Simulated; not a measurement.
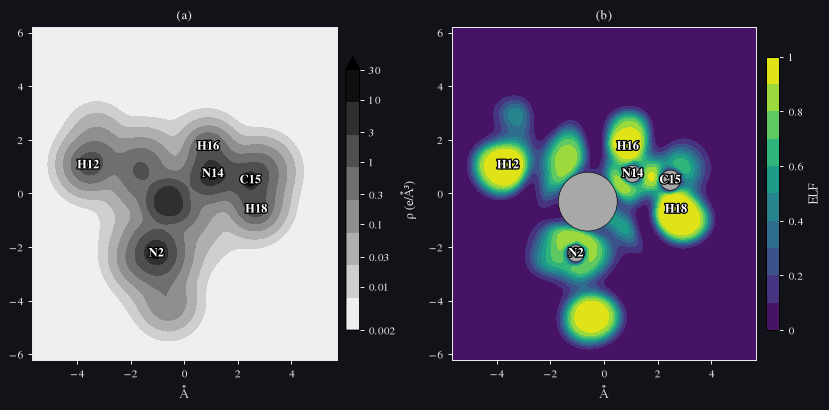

Figure 1: C$_{4}$H$_{16}$N$_{4}$Nb (charge −1). (a) electron density; (b) electron localisation function on the plane of atoms N14, C15 and H18. Grey discs cover the atomic cores in the ELF map.

Geometry: r2SCAN-D4/def2-SVP; core potentials replace the inner electrons of Nb; the highest occupied orbital lies above zero, a sign that basis and functional describe the outermost electron poorly.

Level of theory: RKS PBE0-D4/def2-TZVP.

```xyz
25

Nb   -0.0009   -0.0008    0.0009
N     0.0246   -0.4068    1.9703
C     0.2668    0.3178    3.1890
H     0.1392   -1.4221    2.1333
H     1.2916    0.1741    3.6095
H     0.1476    1.3996    3.0010
H    -0.4461    0.0571    4.0077
N     1.8590    0.3877   -0.6579
C     3.0728   -0.3551   -0.8667
H     2.0696    1.3988   -0.5932
H     3.8268   -0.2356   -0.0514
H     2.8360   -1.4322   -0.9271
H     3.5954   -0.0906   -1.8171
N    -0.7093    1.6147   -0.9653
C    -1.8509    2.4831   -0.8595
H    -0.2948    1.6888   -1.9105
H    -2.6666    2.2549   -1.5874
H    -2.2887    2.3899    0.1503
H    -1.6004    3.5621   -0.9990
N    -1.1758   -1.5955   -0.3457
C    -1.4879   -2.4448   -1.4636
H    -1.9167   -1.6692    0.3728
H    -2.4516   -2.1964   -1.9707
H    -0.6934   -2.3528   -2.2253
H    -1.5462   -3.5267   -1.1943
```

Interpret the plot.

Answer. The section cuts through N, H and C sites.
C–N (1.44 Å): the density is about 2 e/Å³ at the midpoint; the ELF peaks at about 0.90 between the atoms (a covalent bond).
N–H (1.03 Å): ρ is about 2.7 e/Å³ halfway; the ELF climbs to about 1 towards the hydrogen, as it does in any bond to H; an ordinary covalent bond to hydrogen.
C–H (1.10 Å): ρ is about 2 e/Å³ halfway; the ELF climbs to about 1 towards the hydrogen (a covalent bond by its length).

The PBE0-D4/def2-TZVP single point behind this (25 atoms in its input) took 13 s (wall time) on 4 threads of Arm Neoverse V2. The command was `dft run in.yaml --threads 4 --pin off --events-out ev --progress --plain --max-ram 6963MiB`. The host was shared with other jobs. The program was a development build.
